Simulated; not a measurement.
# C₂H₄S₂: molecular dynamics (part 1 of 2)

The run: molecular dynamics of C₂H₄S₂, SMILES CSC=S. Method and program: RKS PBE-D4/def2-SVP.

It belongs to a series of runs on one base structure; here: dynamics from the last frame of an earlier run. Figures and captions count atoms from 1; the log counts them from 0 in places.

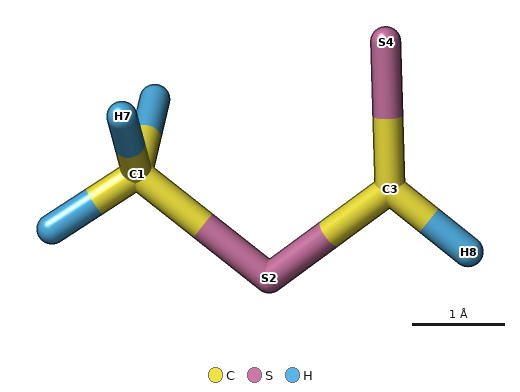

Figure 1. The structure as given in the input (stick view, seen at a tilt; atoms are numbered from 1 in the order of the input).

### Input
```yaml
crystal:
  periodic: [false, false, false]
  atoms:
    - { symbol: C, position_ang: [-0.469265, 1.088618, -0.427693] }
    - { symbol: S, position_ang: [-0.948069, -0.326045, 0.641956] }
    - { symbol: C, position_ang: [0.436886, -1.379168, 0.645121] }
    - { symbol: S, position_ang: [1.865658, -1.150362, -0.168197] }
    - { symbol: H, position_ang: [-0.397366, 0.692131, -1.570598] }
    - { symbol: H, position_ang: [-1.197827, 1.919408, -0.272201] }
    - { symbol: H, position_ang: [0.519911, 1.525798, -0.249613] }
    - { symbol: H, position_ang: [0.120168, -2.227407, 1.253637] }
basis:
  gaussian: { orbitals: def2-SVP }
hamiltonian:
  xc: pbe
  dispersion: d4
md:
  timestep: 0.25
  n_steps: 150
  ensemble: nve
  temperature: 200.0
  initial_velocities: maxwell_boltzmann
  seed: 408394
```

Launched with:
```bash
dft run input.yaml --threads 1 --pin off --max-ram 2048MiB --backend cpu --events-out ev --progress --plain --runs-dir out
```

### Log
```
Engine: dft, aarch64-unknown-linux-gnu
Functional definition: PBE
  parameter kappa = 0.804
  parameter beta = 0.06672455060314922
  exchange = pbe_x(kappa = kappa, mu = beta*pi^2/3)
  correlation = pbe_c(beta = beta)
958 factors; their error is unknown
mean field evaluation 1: about -23781.3036 eV, gradient 5.5e1 eV
mean field evaluation 2: about -23763.5395 eV, gradient 9.3e1 eV
mean field evaluation 4: about -23788.3099 eV, gradient 1.3e1 eV
mean field evaluation 8: about -23788.8849 eV, gradient 2.0e-1 eV
mean field evaluation 16: about -23788.8305 eV, gradient 6.8e-4 eV
mean field -23788.83049627 eV, -874.2233960896 hartree, gradient 3.7e-5 eV, S^2 0.000000; 0 other end points of the search recorded, 0 dependent functions left out
the calculation of the forces begins
reference -23788.83052385 eV, -874.2233971031 hartree; 24, 24 occupied and 60, 60 virtual orbitals, 958 factors
md step     0: t =     0.00 fs  T =   200.0 K  F+E_penalty+E_count = -23789.02395035 eV  E_kin = 0.155112 eV  conserved = -23788.86883835 eV  (28 SCF iters)
these checks for a lower state are left out or cut short: starts, cluster_reference, orbital_swaps, neighbouring_geometries, increment
958 factors; their error is unknown
mean field -23788.81442658 eV, -874.2228055392 hartree, gradient 1.7e-5 eV, S^2 0.000000; 0 other end points of the search recorded, 0 dependent functions left out
the calculation of the forces begins
reference -23788.81445415 eV, -874.2228065523 hartree; 24, 24 occupied and 60, 60 virtual orbitals, 958 factors
md step     1: t =     0.25 fs  T =   179.4 K  F+E_penalty+E_count = -23789.00790639 eV  E_kin = 0.139105 eV  conserved = -23788.86880121 eV  (31 SCF iters)
[... from here on the SCF iterations and repeated set-up lines of each step are left out, up to the last step ...]
md step     2: t =     0.50 fs  T =   164.3 K  F+E_penalty+E_count = -23788.99622897 eV  E_kin = 0.127454 eV  conserved = -23788.86877538 eV  (24 SCF iters)
md step     3: t =     0.75 fs  T =   155.5 K  F+E_penalty+E_count = -23788.98933041 eV  E_kin = 0.120569 eV  conserved = -23788.86876185 eV  (24 SCF iters)
md step     4: t =     1.00 fs  T =   153.0 K  F+E_penalty+E_count = -23788.98742557 eV  E_kin = 0.118664 eV  conserved = -23788.86876168 eV  (24 SCF iters)
md step     5: t =     1.25 fs  T =   157.0 K  F+E_penalty+E_count = -23788.99051485 eV  E_kin = 0.121739 eV  conserved = -23788.86877594 eV  (24 SCF iters)
md step     6: t =     1.50 fs  T =   167.1 K  F+E_penalty+E_count = -23788.99836839 eV  E_kin = 0.129563 eV  conserved = -23788.86880550 eV  (31 SCF iters)
md step     7: t =     1.75 fs  T =   182.7 K  F+E_penalty+E_count = -23789.01051427 eV  E_kin = 0.141663 eV  conserved = -23788.86885085 eV  (31 SCF iters)
md step     8: t =     2.00 fs  T =   202.8 K  F+E_penalty+E_count = -23789.02623391 eV  E_kin = 0.157322 eV  conserved = -23788.86891184 eV  (31 SCF iters)
md step     9: t =     2.25 fs  T =   226.4 K  F+E_penalty+E_count = -23789.04456839 eV  E_kin = 0.175581 eV  conserved = -23788.86898741 eV  (31 SCF iters)
md step    10: t =     2.50 fs  T =   251.8 K  F+E_penalty+E_count = -23789.06433920 eV  E_kin = 0.195264 eV  conserved = -23788.86907541 eV  (31 SCF iters)
md step    11: t =     2.75 fs  T =   277.2 K  F+E_penalty+E_count = -23789.08418727 eV  E_kin = 0.215015 eV  conserved = -23788.86917230 eV  (31 SCF iters)
md step    12: t =     3.00 fs  T =   300.9 K  F+E_penalty+E_count = -23789.10263373 eV  E_kin = 0.233361 eV  conserved = -23788.86927292 eV  (31 SCF iters)
md step    13: t =     3.25 fs  T =   320.8 K  F+E_penalty+E_count = -23789.11816558 eV  E_kin = 0.248795 eV  conserved = -23788.86937031 eV  (31 SCF iters)
md step    14: t =     3.50 fs  T =   335.1 K  F+E_penalty+E_count = -23789.12934830 eV  E_kin = 0.259893 eV  conserved = -23788.86945571 eV  (31 SCF iters)
md step    15: t =     3.75 fs  T =   342.3 K  F+E_penalty+E_count = -23789.13496462 eV  E_kin = 0.265446 eV  conserved = -23788.86951885 eV  (31 SCF iters)
md step    16: t =     4.00 fs  T =   341.2 K  F+E_penalty+E_count = -23789.13417341 eV  E_kin = 0.264625 eV  conserved = -23788.86954883 eV  (31 SCF iters)
md step    17: t =     4.25 fs  T =   331.6 K  F+E_penalty+E_count = -23789.12667429 eV  E_kin = 0.257139 eV  conserved = -23788.86953571 eV  (31 SCF iters)
md step    18: t =     4.50 fs  T =   313.8 K  F+E_penalty+E_count = -23789.11285288 eV  E_kin = 0.243380 eV  conserved = -23788.86947283 eV  (31 SCF iters)
md step    19: t =     4.75 fs  T =   289.5 K  F+E_penalty+E_count = -23789.09387161 eV  E_kin = 0.224512 eV  conserved = -23788.86935951 eV  (29 SCF iters)
md step    20: t =     5.00 fs  T =   261.1 K  F+E_penalty+E_count = -23789.07166549 eV  E_kin = 0.202462 eV  conserved = -23788.86920349 eV  (31 SCF iters)
md step    21: t =     5.25 fs  T =   231.8 K  F+E_penalty+E_count = -23789.04880780 eV  E_kin = 0.179786 eV  conserved = -23788.86902225 eV  (31 SCF iters)
md step    22: t =     5.50 fs  T =   205.5 K  F+E_penalty+E_count = -23789.02823068 eV  E_kin = 0.159389 eV  conserved = -23788.86884146 eV  (31 SCF iters)
md step    23: t =     5.75 fs  T =   185.8 K  F+E_penalty+E_count = -23789.01282353 eV  E_kin = 0.144133 eV  conserved = -23788.86869089 eV  (30 SCF iters)
md step    24: t =     6.00 fs  T =   175.8 K  F+E_penalty+E_count = -23789.00497424 eV  E_kin = 0.136376 eV  conserved = -23788.86859782 eV  (24 SCF iters)
md step    25: t =     6.25 fs  T =   177.4 K  F+E_penalty+E_count = -23789.00615257 eV  E_kin = 0.137573 eV  conserved = -23788.86857998 eV  (23 SCF iters)
md step    26: t =     6.50 fs  T =   190.8 K  F+E_penalty+E_count = -23789.01664025 eV  E_kin = 0.148000 eV  conserved = -23788.86864065 eV  (23 SCF iters)
md step    27: t =     6.75 fs  T =   215.0 K  F+E_penalty+E_count = -23789.03548045 eV  E_kin = 0.166713 eV  conserved = -23788.86876781 eV  (32 SCF iters)
md step    28: t =     7.00 fs  T =   247.2 K  F+E_penalty+E_count = -23789.06065948 eV  E_kin = 0.191722 eV  conserved = -23788.86893769 eV  (31 SCF iters)
md step    29: t =     7.25 fs  T =   284.1 K  F+E_penalty+E_count = -23789.08946816 eV  E_kin = 0.220347 eV  conserved = -23788.86912124 eV  (32 SCF iters)
md step    30: t =     7.50 fs  T =   321.9 K  F+E_penalty+E_count = -23789.11894666 eV  E_kin = 0.249656 eV  conserved = -23788.86929115 eV  (31 SCF iters)
md step    31: t =     7.75 fs  T =   357.0 K  F+E_penalty+E_count = -23789.14630872 eV  E_kin = 0.276882 eV  conserved = -23788.86942700 eV  (31 SCF iters)
md step    32: t =     8.00 fs  T =   386.5 K  F+E_penalty+E_count = -23789.16926587 eV  E_kin = 0.299748 eV  conserved = -23788.86951755 eV  (31 SCF iters)
md step    33: t =     8.25 fs  T =   408.3 K  F+E_penalty+E_count = -23789.18621478 eV  E_kin = 0.316654 eV  conserved = -23788.86956033 eV  (31 SCF iters)
md step    34: t =     8.50 fs  T =   421.3 K  F+E_penalty+E_count = -23789.19629070 eV  E_kin = 0.326731 eV  conserved = -23788.86955956 eV  (31 SCF iters)
md step    35: t =     8.75 fs  T =   425.2 K  F+E_penalty+E_count = -23789.19931661 eV  E_kin = 0.329793 eV  conserved = -23788.86952344 eV  (31 SCF iters)
md step    36: t =     9.00 fs  T =   420.6 K  F+E_penalty+E_count = -23789.19568799 eV  E_kin = 0.326227 eV  conserved = -23788.86946147 eV  (31 SCF iters)
md step    37: t =     9.25 fs  T =   408.5 K  F+E_penalty+E_count = -23789.18623113 eV  E_kin = 0.316848 eV  conserved = -23788.86938295 eV  (31 SCF iters)
md step    38: t =     9.50 fs  T =   390.4 K  F+E_penalty+E_count = -23789.17206175 eV  E_kin = 0.302766 eV  conserved = -23788.86929581 eV  (32 SCF iters)
md step    39: t =     9.75 fs  T =   367.8 K  F+E_penalty+E_count = -23789.15446104 eV  E_kin = 0.285255 eV  conserved = -23788.86920629 eV  (30 SCF iters)
md step    40: t =    10.00 fs  T =   342.5 K  F+E_penalty+E_count = -23789.13477493 eV  E_kin = 0.265656 eV  conserved = -23788.86911906 eV  (32 SCF iters)
md step    41: t =    10.25 fs  T =   316.3 K  F+E_penalty+E_count = -23789.11433644 eV  E_kin = 0.245299 eV  conserved = -23788.86903749 eV  (31 SCF iters)
md step    42: t =    10.50 fs  T =   290.7 K  F+E_penalty+E_count = -23789.09440744 eV  E_kin = 0.225443 eV  conserved = -23788.86896403 eV  (31 SCF iters)
md step    43: t =    10.75 fs  T =   267.2 K  F+E_penalty+E_count = -23789.07613473 eV  E_kin = 0.207234 eV  conserved = -23788.86890057 eV  (30 SCF iters)
md step    44: t =    11.00 fs  T =   247.1 K  F+E_penalty+E_count = -23789.06051600 eV  E_kin = 0.191667 eV  conserved = -23788.86884858 eV  (31 SCF iters)
md step    45: t =    11.25 fs  T =   231.5 K  F+E_penalty+E_count = -23789.04837249 eV  E_kin = 0.179563 eV  conserved = -23788.86880931 eV  (31 SCF iters)
md step    46: t =    11.50 fs  T =   221.2 K  F+E_penalty+E_count = -23789.04032630 eV  E_kin = 0.171543 eV  conserved = -23788.86878380 eV  (32 SCF iters)
md step    47: t =    11.75 fs  T =   216.6 K  F+E_penalty+E_count = -23789.03678181 eV  E_kin = 0.168009 eV  conserved = -23788.86877288 eV  (31 SCF iters)
md step    48: t =    12.00 fs  T =   218.1 K  F+E_penalty+E_count = -23789.03791135 eV  E_kin = 0.169134 eV  conserved = -23788.86877712 eV  (31 SCF iters)
md step    49: t =    12.25 fs  T =   225.4 K  F+E_penalty+E_count = -23789.04364615 eV  E_kin = 0.174849 eV  conserved = -23788.86879674 eV  (31 SCF iters)
md step    50: t =    12.50 fs  T =   238.3 K  F+E_penalty+E_count = -23789.05367350 eV  E_kin = 0.184842 eV  conserved = -23788.86883156 eV  (31 SCF iters)
md step    51: t =    12.75 fs  T =   256.0 K  F+E_penalty+E_count = -23789.06744093 eV  E_kin = 0.198560 eV  conserved = -23788.86888098 eV  (31 SCF iters)
md step    52: t =    13.00 fs  T =   277.5 K  F+E_penalty+E_count = -23789.08416831 eV  E_kin = 0.215224 eV  conserved = -23788.86894387 eV  (32 SCF iters)
md step    53: t =    13.25 fs  T =   301.5 K  F+E_penalty+E_count = -23789.10286845 eV  E_kin = 0.233850 eV  conserved = -23788.86901857 eV  (31 SCF iters)
md step    54: t =    13.50 fs  T =   326.6 K  F+E_penalty+E_count = -23789.12237768 eV  E_kin = 0.253275 eV  conserved = -23788.86910296 eV  (31 SCF iters)
md step    55: t =    13.75 fs  T =   351.0 K  F+E_penalty+E_count = -23789.14139639 eV  E_kin = 0.272203 eV  conserved = -23788.86919330 eV  (32 SCF iters)
md step    56: t =    14.00 fs  T =   373.0 K  F+E_penalty+E_count = -23789.15854624 eV  E_kin = 0.289261 eV  conserved = -23788.86928548 eV  (32 SCF iters)
md step    57: t =    14.25 fs  T =   390.8 K  F+E_penalty+E_count = -23789.17244231 eV  E_kin = 0.303069 eV  conserved = -23788.86937370 eV  (32 SCF iters)
md step    58: t =    14.50 fs  T =   402.7 K  F+E_penalty+E_count = -23789.18178761 eV  E_kin = 0.312337 eV  conserved = -23788.86945058 eV  (32 SCF iters)
md step    59: t =    14.75 fs  T =   407.4 K  F+E_penalty+E_count = -23789.18549039 eV  E_kin = 0.315983 eV  conserved = -23788.86950721 eV  (30 SCF iters)
md step    60: t =    15.00 fs  T =   403.9 K  F+E_penalty+E_count = -23789.18280187 eV  E_kin = 0.313268 eV  conserved = -23788.86953379 eV  (32 SCF iters)
md step    61: t =    15.25 fs  T =   391.9 K  F+E_penalty+E_count = -23789.17346418 eV  E_kin = 0.303943 eV  conserved = -23788.86952091 eV  (32 SCF iters)
md step    62: t =    15.50 fs  T =   371.8 K  F+E_penalty+E_count = -23789.15784754 eV  E_kin = 0.288386 eV  conserved = -23788.86946172 eV  (32 SCF iters)
md step    63: t =    15.75 fs  T =   345.2 K  F+E_penalty+E_count = -23789.13704472 eV  E_kin = 0.267690 eV  conserved = -23788.86935448 eV  (31 SCF iters)
md step    64: t =    16.00 fs  T =   314.2 K  F+E_penalty+E_count = -23789.11288367 eV  E_kin = 0.243678 eV  conserved = -23788.86920518 eV  (32 SCF iters)
md step    65: t =    16.25 fs  T =   282.1 K  F+E_penalty+E_count = -23789.08782101 eV  E_kin = 0.218792 eV  conserved = -23788.86902909 eV  (32 SCF iters)
md step    66: t =    16.50 fs  T =   252.5 K  F+E_penalty+E_count = -23789.06469638 eV  E_kin = 0.195846 eV  conserved = -23788.86885001 eV  (32 SCF iters)
md step    67: t =    16.75 fs  T =   229.1 K  F+E_penalty+E_count = -23789.04636041 eV  E_kin = 0.177664 eV  conserved = -23788.86869672 eV  (32 SCF iters)
md step    68: t =    17.00 fs  T =   214.9 K  F+E_penalty+E_count = -23789.03523252 eV  E_kin = 0.166636 eV  conserved = -23788.86859688 eV  (31 SCF iters)
md step    69: t =    17.25 fs  T =   211.9 K  F+E_penalty+E_count = -23789.03288023 eV  E_kin = 0.164310 eV  conserved = -23788.86856984 eV  (24 SCF iters)
md step    70: t =    17.50 fs  T =   220.6 K  F+E_penalty+E_count = -23789.03972541 eV  E_kin = 0.171104 eV  conserved = -23788.86862116 eV  (31 SCF iters)
md step    71: t =    17.75 fs  T =   240.1 K  F+E_penalty+E_count = -23789.05495825 eV  E_kin = 0.186217 eV  conserved = -23788.86874170 eV  (31 SCF iters)
md step    72: t =    18.00 fs  T =   267.9 K  F+E_penalty+E_count = -23789.07668111 eV  E_kin = 0.207772 eV  conserved = -23788.86890894 eV  (32 SCF iters)
md step    73: t =    18.25 fs  T =   300.6 K  F+E_penalty+E_count = -23789.10224670 eV  E_kin = 0.233153 eV  conserved = -23788.86909419 eV  (32 SCF iters)
md step    74: t =    18.50 fs  T =   334.5 K  F+E_penalty+E_count = -23789.12869664 eV  E_kin = 0.259428 eV  conserved = -23788.86926908 eV  (32 SCF iters)
md step    75: t =    18.75 fs  T =   365.9 K  F+E_penalty+E_count = -23789.15319811 eV  E_kin = 0.283787 eV  conserved = -23788.86941151 eV  (31 SCF iters)
md step    76: t =    19.00 fs  T =   391.8 K  F+E_penalty+E_count = -23789.17339176 eV  E_kin = 0.303883 eV  conserved = -23788.86950836 eV  (31 SCF iters)
md step    77: t =    19.25 fs  T =   410.1 K  F+E_penalty+E_count = -23789.18760578 eV  E_kin = 0.318050 eV  conserved = -23788.86955566 eV  (32 SCF iters)
md step    78: t =    19.50 fs  T =   419.5 K  F+E_penalty+E_count = -23789.19493148 eV  E_kin = 0.325375 eV  conserved = -23788.86955669 eV  (32 SCF iters)
md step    79: t =    19.75 fs  T =   419.9 K  F+E_penalty+E_count = -23789.19518599 eV  E_kin = 0.325667 eV  conserved = -23788.86951938 eV  (30 SCF iters)
md step    80: t =    20.00 fs  T =   411.8 K  F+E_penalty+E_count = -23789.18880090 eV  E_kin = 0.319347 eV  conserved = -23788.86945367 eV  (31 SCF iters)
md step    81: t =    20.25 fs  T =   396.2 K  F+E_penalty+E_count = -23789.17667523 eV  E_kin = 0.307306 eV  conserved = -23788.86936960 eV  (31 SCF iters)
md step    82: t =    20.50 fs  T =   374.9 K  F+E_penalty+E_count = -23789.16002273 eV  E_kin = 0.290747 eV  conserved = -23788.86927614 eV  (31 SCF iters)
md step    83: t =    20.75 fs  T =   349.5 K  F+E_penalty+E_count = -23789.14023221 eV  E_kin = 0.271052 eV  conserved = -23788.86918064 eV  (31 SCF iters)
md step    84: t =    21.00 fs  T =   321.9 K  F+E_penalty+E_count = -23789.11874994 eV  E_kin = 0.249661 eV  conserved = -23788.86908882 eV  (31 SCF iters)
md step    85: t =    21.25 fs  T =   294.0 K  F+E_penalty+E_count = -23789.09698619 eV  E_kin = 0.227981 eV  conserved = -23788.86900491 eV  (31 SCF iters)
md step    86: t =    21.50 fs  T =   267.3 K  F+E_penalty+E_count = -23789.07624394 eV  E_kin = 0.207312 eV  conserved = -23788.86893194 eV  (31 SCF iters)
md step    87: t =    21.75 fs  T =   243.4 K  F+E_penalty+E_count = -23789.05766645 eV  E_kin = 0.188794 eV  conserved = -23788.86887197 eV  (31 SCF iters)
md step    88: t =    22.00 fs  T =   223.5 K  F+E_penalty+E_count = -23789.04220036 eV  E_kin = 0.173374 eV  conserved = -23788.86882627 eV  (32 SCF iters)
md step    89: t =    22.25 fs  T =   208.6 K  F+E_penalty+E_count = -23789.03057135 eV  E_kin = 0.161776 eV  conserved = -23788.86879554 eV  (24 SCF iters)
md step    90: t =    22.50 fs  T =   199.2 K  F+E_penalty+E_count = -23789.02327044 eV  E_kin = 0.154491 eV  conserved = -23788.86877992 eV  (24 SCF iters)
md step    91: t =    22.75 fs  T =   195.7 K  F+E_penalty+E_count = -23789.02054924 eV  E_kin = 0.151770 eV  conserved = -23788.86877920 eV  (23 SCF iters)
md step    92: t =    23.00 fs  T =   198.1 K  F+E_penalty+E_count = -23789.02242246 eV  E_kin = 0.153630 eV  conserved = -23788.86879271 eV  (24 SCF iters)
md step    93: t =    23.25 fs  T =   206.1 K  F+E_penalty+E_count = -23789.02867676 eV  E_kin = 0.159857 eV  conserved = -23788.86881969 eV  (24 SCF iters)
md step    94: t =    23.50 fs  T =   219.2 K  F+E_penalty+E_count = -23789.03888373 eV  E_kin = 0.170025 eV  conserved = -23788.86885919 eV  (31 SCF iters)
md step    95: t =    23.75 fs  T =   236.6 K  F+E_penalty+E_count = -23789.05241603 eV  E_kin = 0.183506 eV  conserved = -23788.86891021 eV  (31 SCF iters)
md step    96: t =    24.00 fs  T =   257.2 K  F+E_penalty+E_count = -23789.06846564 eV  E_kin = 0.199494 eV  conserved = -23788.86897170 eV  (31 SCF iters)
md step    97: t =    24.25 fs  T =   279.8 K  F+E_penalty+E_count = -23789.08606388 eV  E_kin = 0.217021 eV  conserved = -23788.86904246 eV  (31 SCF iters)
md step    98: t =    24.50 fs  T =   303.0 K  F+E_penalty+E_count = -23789.10410455 eV  E_kin = 0.234984 eV  conserved = -23788.86912100 eV  (31 SCF iters)
md step    99: t =    24.75 fs  T =   325.1 K  F+E_penalty+E_count = -23789.12137253 eV  E_kin = 0.252167 eV  conserved = -23788.86920523 eV  (31 SCF iters)
md step   100: t =    25.00 fs  T =   344.6 K  F+E_penalty+E_count = -23789.13658259 eV  E_kin = 0.267290 eV  conserved = -23788.86929235 eV  (29 SCF iters)
md step   101: t =    25.25 fs  T =   359.8 K  F+E_penalty+E_count = -23789.14843216 eV  E_kin = 0.279055 eV  conserved = -23788.86937731 eV  (32 SCF iters)
md step   102: t =    25.50 fs  T =   369.1 K  F+E_penalty+E_count = -23789.15567844 eV  E_kin = 0.286224 eV  conserved = -23788.86945427 eV  (32 SCF iters)
md step   103: t =    25.75 fs  T =   371.0 K  F+E_penalty+E_count = -23789.15723790 eV  E_kin = 0.287723 eV  conserved = -23788.86951474 eV  (31 SCF iters)
md step   104: t =    26.00 fs  T =   364.6 K  F+E_penalty+E_count = -23789.15231569 eV  E_kin = 0.282767 eV  conserved = -23788.86954916 eV  (31 SCF iters)
md step   105: t =    26.25 fs  T =   349.4 K  F+E_penalty+E_count = -23789.14055332 eV  E_kin = 0.271006 eV  conserved = -23788.86954736 eV  (31 SCF iters)
md step   106: t =    26.50 fs  T =   325.8 K  F+E_penalty+E_count = -23789.12217947 eV  E_kin = 0.252679 eV  conserved = -23788.86950055 eV  (31 SCF iters)
md step   107: t =    26.75 fs  T =   294.9 K  F+E_penalty+E_count = -23789.09813350 eV  E_kin = 0.228729 eV  conserved = -23788.86940414 eV  (31 SCF iters)
md step   108: t =    27.00 fs  T =   259.0 K  F+E_penalty+E_count = -23789.07012077 eV  E_kin = 0.200860 eV  conserved = -23788.86926074 eV  (31 SCF iters)
md step   109: t =    27.25 fs  T =   221.1 K  F+E_penalty+E_count = -23789.04055647 eV  E_kin = 0.171474 eV  conserved = -23788.86908231 eV  (31 SCF iters)
md step   110: t =    27.50 fs  T =   185.0 K  F+E_penalty+E_count = -23789.01236618 eV  E_kin = 0.143476 eV  conserved = -23788.86889065 eV  (32 SCF iters)
md step   111: t =    27.75 fs  T =   154.6 K  F+E_penalty+E_count = -23788.98863976 eV  E_kin = 0.119925 eV  conserved = -23788.86871487 eV  (31 SCF iters)
md step   112: t =    28.00 fs  T =   133.6 K  F+E_penalty+E_count = -23788.97217960 eV  E_kin = 0.103594 eV  conserved = -23788.86858575 eV  (32 SCF iters)
md step   113: t =    28.25 fs  T =   124.4 K  F+E_penalty+E_count = -23788.96502935 eV  E_kin = 0.096501 eV  conserved = -23788.86852818 eV  (24 SCF iters)
```

The PBE-D4/def2-SVP dynamics run behind this (8 atoms in its input) needed 5 min of wall time on one thread of Arm Neoverse V2, with a peak memory of 0.11 GiB. The host was shared, and the program was a development build.
